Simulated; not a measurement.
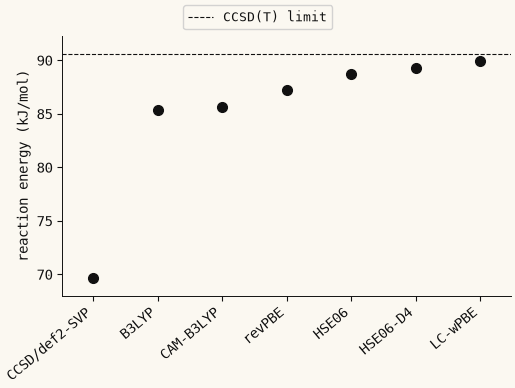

Electronic reaction energy of C₂H₉FSi₂ (C[SiH2][SiH](C)F) + SiN₂H₅F (N[SiH](N)F) → CH₇FN₂Si (CN[SiH](N)F) + CH₇FSi₂ (C[SiH2][SiH2]F) (SMILES in brackets) at several levels (functionals in def2-TZVPP unless a basis is named), isolated molecules at PBE0-D4 triple-zeta geometries, minima by their frequencies, no zero-point or thermal terms. The line is frozen-core CCSD(T) at the basis limit (MP2 extrapolated from triple and quadruple zeta, plus CCSD(T) less MP2 in a smaller set). No dispersion term is added to B3LYP, CAM-B3LYP, revPBE, HSE06 and LC-wPBE. The distance of CCSD/def2-SVP to the limit includes basis error.

What do zero-point energy and temperature add?

Answer. Zero-point change 0.0 kJ/mol; at 298.15 K and 1 bar the CCSD(T) limit plus thermal terms gives an enthalpy of reaction of 89.6 and a free energy of 90.7 kJ/mol (harmonic PBE0-D4 modes, ideal gas).

Which level comes closest to the line (CCSD(T) limit), and which misses most?

Answer. Closest LC-wPBE (90.0 kJ/mol), against 90.6 kJ/mol; farthest CCSD/def2-SVP (69.6 kJ/mol).

Note: one conformer of each flexible molecule.
